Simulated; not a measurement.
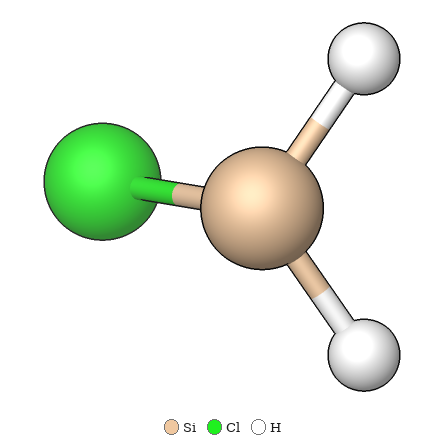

The picture comes from a calculation with the program.

Charge 0, doublet.

Description:

Formula ClH₂Si. As SMILES it reads `[SiH2]Cl`. Among its groups: Si–H bond. The point group is Cs. It is an open-shell species. Coordination: 1 Si trigonal pyramidal.

Time and hardware: the run behind this (4 atoms in its input) needed 4.7 s of wall time on 2 threads (processor not recorded). The program was a development build.
